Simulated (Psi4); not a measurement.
# Single-point calculation of CH₂Cl₂FSi

The run: single-point calculation of CH₂Cl₂FSi, multiplicity 2. Method and program: MP2/6-31G*, UHF (Psi4 1.11).

The geometry comes from this level: PBE0-D4/def2-TZVP.

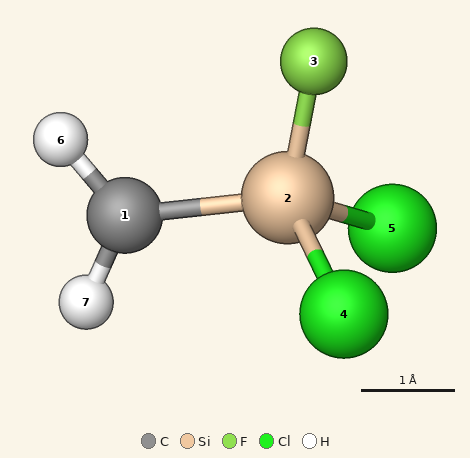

Fig. 1: The structure (ball-and-stick view, seen at a tilt; atoms are numbered from 1 in the order of the input). Bond lengths as drawn: Cl–Si 2.03 Å, C–H 1.08 Å, C–Si 1.81 Å and F–Si 1.58 Å.

Input (calc.dat)
```
memory 1600 MB

molecule {
  0 2
  C     -0.249900     0.759600     0.827800
  Si     0.208900    -0.467800    -0.425900
  F      1.413100    -1.346800     0.107300
  Cl    -1.333500    -1.722100    -0.846700
  Cl     0.808700     0.413900    -2.156100
  H      0.279000     0.836900     1.771400
  H     -1.065100     1.458100     0.676600
  units angstrom
  symmetry c1
}

set globals {
  basis           6-31G*
  reference       uhf
  scf_type        df
  num_frozen_docc 17
  guess           huckel
}

e, wfn = energy('mp2', return_wfn=True)
```

Machine: 1 thread of Intel Xeon (Sapphire Rapids), 16 GiB of memory available, shared host.

Command:
```bash
psi4 -n 1 calc.dat calc.out
```

Output
```
Psi4 1.11 release

   => Loading Basis Set <=

    Name: 6-31G*
    Role: ORBITAL
    Keyword: BASIS

         ---------------------------------------------------------
                                   SCF
                              UHF Reference
                        1 Threads,   1525 MiB Core
         ---------------------------------------------------------

  ==> Geometry <==

    Molecular point group: c1
    Full point group: C1

    Geometry (in Angstrom), charge = 0, multiplicity = 2:

       Center              X                  Y                   Z               Mass
    ------------   -----------------  -----------------  -----------------  -----------------
         C           -0.330465372721     1.317100063274     1.610520451274    12.000000000000
         SI           0.128334627279     0.089700063274     0.356820451274    27.976926534650
         F            1.332534627279    -0.789299936726     0.890020451274    18.998403162730
         CL          -1.414065372721    -1.164599936726    -0.063979548726    34.968852682000
         CL           0.728134627279     0.971400063274    -1.373379548726    34.968852682000
         H            0.198434627279     1.394400063274     2.554120451274     1.007825032230
         H           -1.145665372721     2.015600063274     1.459320451274     1.007825032230

  Running in c1 symmetry.

  Rotational constants: A =      0.09404  B =      0.06588  C =      0.05557 [cm^-1]
  Rotational constants: A =   2819.26691  B =   1974.98752  C =   1666.02669 [MHz]
  Nuclear repulsion =  360.769217238726696

  Charge       = 0
  Multiplicity = 2
  Electrons    = 65
  Nalpha       = 33
  Nbeta        = 32

  ==> Algorithm <==

  SCF Algorithm Type is DF.
  DIIS enabled.
  MOM disabled.
  Fractional occupation disabled.
  Guess Type is HUCKEL.
  Energy threshold   = 1.00e-08
  Density threshold  = 1.00e-08
  Integral threshold = 1.00e-12

  ==> Primary Basis <==

  Basis Set: 6-31G*
    Blend: 6-31G*
    Number of shells: 40
    Number of basis functions: 91
    Number of Cartesian functions: 91
    Spherical Harmonics?: false
    Max angular momentum: 2

   => Loading Basis Set <=

    Name: (6-31G* AUX)
    Role: JKFIT
    Keyword: DF_BASIS_SCF

  ==> Integral Setup <==

  DFHelper Memory: AOs need 0.041 GiB; user supplied 1.118 GiB.
  SCF_SUBTYPE=INCORE selected. In-core MEM_DF algorithm will be used.
  Using in-core AOs.

  ==> MemDFJK: Density-Fitted J/K Matrices <==

    J tasked:                   Yes
    K tasked:                   Yes
    wK tasked:                   No
    Memory [MiB]:              1144
    Algorithm:                 Core
    Schwarz Cutoff:           1E-12
    Mask sparsity (%):       1.9321
    Fitting Condition:        1E-10

   => Auxiliary Basis Set <=

  Basis Set: (6-31G* AUX)
    Blend: CC-PVDZ-JKFIT
    Number of shells: 174
    Number of basis functions: 602
    Number of Cartesian functions: 602
    Spherical Harmonics?: false
    Max angular momentum: 3

  Minimum eigenvalue in the overlap matrix is 5.5392270222E-03.
  Reciprocal condition number of the overlap matrix is 9.2155869553E-04.
    Using symmetric orthogonalization.

  ==> Pre-Iterations <==

   -------------------------------------------------------
    Irrep   Nso     Nmo     Nalpha   Nbeta   Ndocc  Nsocc
   -------------------------------------------------------
     A         91      91      33      32      32       1
   -------------------------------------------------------
    Total      91      91      33      32      32       1
   -------------------------------------------------------

  ==> Iterations <==

                           Total Energy        Delta E     RMS |[F,P]|

   @DF-UHF iter   1: -1345.62662585662656   -1.34563e+03   1.83358e-02 DIIS/ADIIS
   @DF-UHF iter   2: -1346.39342757837585   -7.66802e-01   4.95528e-03 DIIS/ADIIS
   @DF-UHF iter   3: -1346.48137068638903   -8.79431e-02   1.80621e-03 DIIS/ADIIS
   @DF-UHF iter   4: -1346.49316931224121   -1.17986e-02   3.47732e-04 DIIS/ADIIS
   @DF-UHF iter   5: -1346.49379619633987   -6.26884e-04   1.16764e-04 DIIS/ADIIS
   @DF-UHF iter   6: -1346.49391699915327   -1.20803e-04   3.60696e-05 DIIS
   @DF-UHF iter   7: -1346.49393273785995   -1.57387e-05   1.57636e-05 DIIS
   @DF-UHF iter   8: -1346.49393621853005   -3.48067e-06   5.99851e-06 DIIS
   @DF-UHF iter   9: -1346.49393682067921   -6.02149e-07   2.01202e-06 DIIS
   @DF-UHF iter  10: -1346.49393688845726   -6.77780e-08   6.89902e-07 DIIS
   @DF-UHF iter  11: -1346.49393689538283   -6.92557e-09   1.77223e-07 DIIS
   @DF-UHF iter  12: -1346.49393689577232   -3.89491e-10   4.89078e-08 DIIS
   @DF-UHF iter  13: -1346.49393689580461   -3.22871e-11   1.87268e-08 DIIS
   @DF-UHF iter  14: -1346.49393689581007   -5.45697e-12   6.25577e-09 DIIS
  Energy and wave function converged.

  ==> Post-Iterations <==

   @Spin Contamination Metric:   9.745146428E-03
   @S^2 Expected:                7.500000000E-01
   @S^2 Observed:                7.597451464E-01
   @S   Expected:                5.000000000E-01
   @S   Observed:                5.000000000E-01

    Orbital Energies [Eh]
    ---------------------

    Alpha Occupied:

       1A   -104.833620     2A   -104.833497     3A    -68.902988
       4A    -26.323653     5A    -11.273207     6A    -10.570884
       7A    -10.570758     8A     -8.039892     9A     -8.039775
      10A     -8.037252    11A     -8.037130    12A     -8.037080
      13A     -8.036951    14A     -6.247545    15A     -4.355841
      16A     -4.355543    17A     -4.353083    18A     -1.617689
      19A     -1.140524    20A     -1.109004    21A     -0.989468
      22A     -0.777806    23A     -0.696135    24A     -0.695444
      25A     -0.657827    26A     -0.615337    27A     -0.565102
      28A     -0.562100    29A     -0.505219    30A     -0.490139
      31A     -0.488515    32A     -0.471776    33A     -0.423884

    Alpha Virtual:

      34A      0.161374    35A      0.181110    36A      0.209751
      37A      0.220574    38A      0.265338    39A      0.293888
      40A      0.314894    41A      0.358128    42A      0.436634
      43A      0.487310    44A      0.545304    45A      0.579981
      46A      0.610675    47A      0.634068    48A      0.677938
      49A      0.700583    50A      0.702224    51A      0.710175
      52A      0.715996    53A      0.732833    54A      0.816219
      55A      0.818531    56A      0.938611    57A      0.984056
      58A      1.055919    59A      1.090966    60A      1.119729
      61A      1.129042    62A      1.131360    63A      1.136187
      64A      1.154522    65A      1.157311    66A      1.165391
      67A      1.184564    68A      1.217047    69A      1.277878
      70A      1.305887    71A      1.527252    72A      1.593586
      73A      1.605133    74A      1.670518    75A      1.673829
      76A      1.883925    77A      1.941910    78A      2.019334
      79A      2.118977    80A      2.137133    81A      2.278313
      82A      2.310668    83A      2.320456    84A      2.464257
      85A      2.594793    86A      3.208507    87A      3.257513
      88A      4.490605    89A      4.664755    90A      4.690518
      91A      4.772819

    Beta Occupied:

       1A   -104.833383     2A   -104.833248     3A    -68.903512
       4A    -26.323726     5A    -11.251386     6A    -10.570627
       7A    -10.570487     8A     -8.039452     9A     -8.039305
      10A     -8.036941    11A     -8.036803    12A     -8.036671
      13A     -8.036526    14A     -6.248408    15A     -4.356217
      16A     -4.355576    17A     -4.354541    18A     -1.617891
      19A     -1.137942    20A     -1.106991    21A     -0.902430
      22A     -0.774813    23A     -0.695239    24A     -0.693798
      25A     -0.652336    26A     -0.602385    27A     -0.555921
      28A     -0.550830    29A     -0.504141    30A     -0.483782
      31A     -0.478417    32A     -0.469442

    Beta Virtual:

      33A      0.058690    34A      0.164001    35A      0.185419
      36A      0.220261    37A      0.268252    38A      0.270903
      39A      0.298430    40A      0.329655    41A      0.361024
      42A      0.449781    43A      0.488082    44A      0.552066
      45A      0.581525    46A      0.612985    47A      0.648015
      48A      0.682964    49A      0.701789    50A      0.704635
      51A      0.716943    52A      0.723299    53A      0.743481
      54A      0.819872    55A      0.907623    56A      0.956726
      57A      0.991983    58A      1.068570    59A      1.099006
      60A      1.126758    61A      1.130335    62A      1.137236
      63A      1.147713    64A      1.157170    65A      1.163917
      66A      1.182554    67A      1.196467    68A      1.221802
      69A      1.280391    70A      1.312340    71A      1.529027
      72A      1.595197    73A      1.605471    74A      1.672418
      75A      1.674299    76A      1.942296    77A      1.975153
      78A      2.076242    79A      2.119416    80A      2.161473
      81A      2.280863    82A      2.311496    83A      2.383183
      84A      2.493707    85A      2.607186    86A      3.208342
      87A      3.258152    88A      4.518515    89A      4.666231
      90A      4.691023    91A      4.773422

    Final Occupation by Irrep:
              A
    DOCC [    32 ]
    SOCC [     1 ]
    NA   [    33 ]
    NB   [    32 ]

  @DF-UHF Final Energy: -1346.49393689581007

   => Energetics <=

    Nuclear Repulsion Energy =            360.7692172387266965
    One-Electron Energy =               -2581.8184726317545028
    Two-Electron Energy =                 874.5553184972180816
    Total Energy =                      -1346.4939368958098385

  UHF NO Occupations:
  HONO-2 :   31  A 1.9991255
  HONO-1 :   32  A 1.9967664
  HONO-0 :   33  A 1.0000000
  LUNO+0 :   34  A 0.0032336
  LUNO+1 :   35  A 0.0008745
  LUNO+2 :   36  A 0.0006629
  LUNO+3 :   37  A 0.0000936

Computation Completed

Properties will be evaluated at   0.000000,   0.000000,   0.000000 [a0]

Properties computed using the SCF density matrix

 Multipole Moments:

 ------------------------------------------------------------------------------------
     Multipole            Electronic (a.u.)      Nuclear  (a.u.)        Total (a.u.)
 ------------------------------------------------------------------------------------

 L = 1.  Multiply by 2.5417464519 to convert [e a0] to [Debye]
 Dipole X            :          1.2663868           -1.5143306           -0.2479438
 Dipole Y            :         -3.4453412            4.1201776            0.6748364
 Dipole Z            :         -3.5496003            4.2464590            0.6968587
 Magnitude           :                                                    1.0012455

 ------------------------------------------------------------------------------------

	total time  =          1 seconds =       0.02 minutes

  //>>>>>>>>>>>>>>>>>>>>>>>>>>>>>>>>>>>//
  //               DFMP2               //
  //<<<<<<<<<<<<<<<<<<<<<<<<<<<<<<<<<<<//

   => Loading Basis Set <=

    Name: (6-31G* AUX)
    Role: RIFIT
    Keyword: DF_BASIS_MP2

	 --------------------------------------------------------
	                          DF-MP2
	      2nd-Order Density-Fitted Moller-Plesset Theory
	              UMP2 Wavefunction,   1 Threads

	 --------------------------------------------------------

	 --------------------------------------------------------
	                 NBF =    91, NAUX =   368
	 --------------------------------------------------------
	   CLASS    FOCC     OCC    AOCC    AVIR     VIR    FVIR
	   ALPHA      17      33      16      58      58       0
	    BETA      17      32      15      59      59       0
	 --------------------------------------------------------

	-----------------------------------------------------------
	 ==================> DF-MP2 Energies <====================
	-----------------------------------------------------------
	 Reference Energy          =   -1346.4939368958100658 [Eh]
	 Singles Energy            =      -0.0000000000000000 [Eh]
	 Same-Spin Energy          =      -0.1641243660076605 [Eh]
	 Opposite-Spin Energy      =      -0.4462941399176775 [Eh]
	 Correlation Energy        =      -0.6104185059253380 [Eh]
	 Total Energy              =   -1347.1043554017353472 [Eh]
	-----------------------------------------------------------
	 ================> DF-SCS-MP2 Energies <==================
	-----------------------------------------------------------
	 SCS Same-Spin Scale       =       0.3333333333333333 [-]
	 SCS Opposite-Spin Scale   =       1.2000000000000000 [-]
	 SCS Same-Spin Energy      =      -0.0547081220025535 [Eh]
	 SCS Opposite-Spin Energy  =      -0.5355529679012130 [Eh]
	 SCS Correlation Energy    =      -0.5902610899037665 [Eh]
	 SCS Total Energy          =   -1347.0841979857138995 [Eh]
	-----------------------------------------------------------

	total time  =          0 seconds =       0.00 minutes

    Psi4 run time: 0:00:01.70
```

Key numbers

```json
{"quantity": "outcome", "value": "converged"}
{"quantity": "total energy", "value": "−1347.104355 hartree"}
{"quantity": "SCF energy", "value": "−1346.493937 hartree"}
{"quantity": "MP2 energy", "value": "−1347.104355 hartree"}
{"quantity": "correlation energy", "value": "−0.610419 hartree"}
{"quantity": "basis functions", "value": "91"}
{"quantity": "⟨S²⟩", "value": "0.760"}
{"quantity": "wall time", "value": "2.5 s"}
{"quantity": "peak memory", "value": "0.23 GiB"}
```
